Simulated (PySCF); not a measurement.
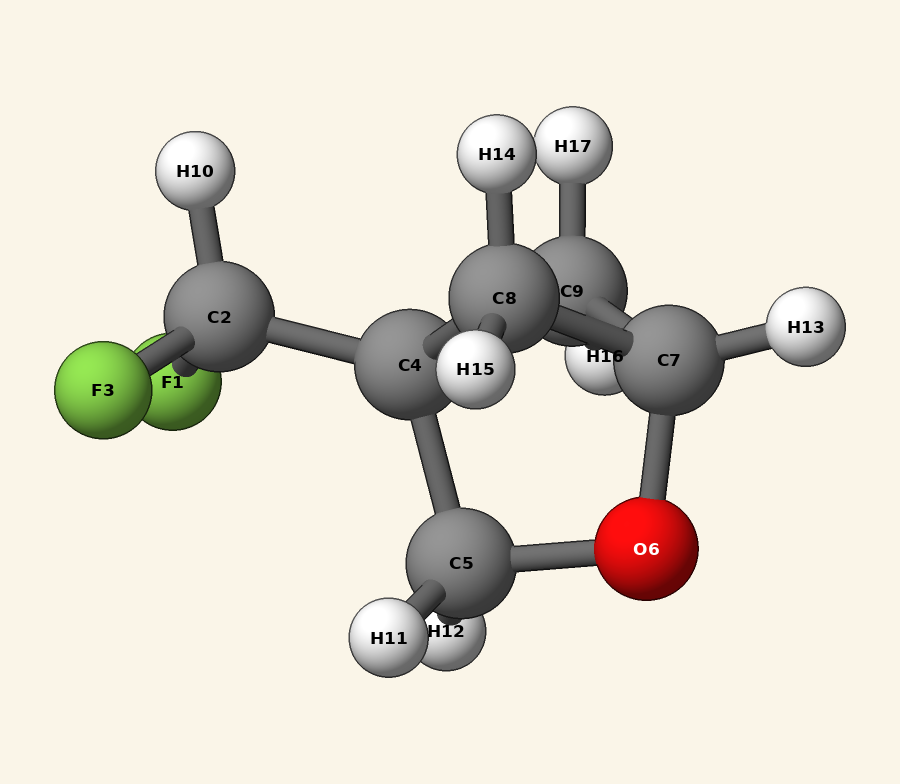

The geometry was computed by an optimisation with GFN2-xTB. No frequency run is at hand to confirm it as a minimum. Level of theory: GIAO PBE0/pcSseg-1 NMR shielding, non-relativistic, gas phase (PySCF 2.14.0). Principal shieldings σ11 ≤ σ22 ≤ σ33, span Ω = σ33 − σ11, skew κ = 3(σiso − σ22)/Ω.

Give the shielding tensors of the O atoms.

```
atom    σ11    σ22    σ33   σiso     Ω      κ
  O6  247.7  303.0  328.5  293.1  80.8  −0.37
```

Shieldings and span in ppm.

The PBE0/pcSseg-1 NMR shielding run behind this (17 atoms in its input) took 65 s of wall time on one thread of Arm Neoverse N1, with a peak memory of 0.77 GiB. The host was shared with other jobs, which can slow a run.
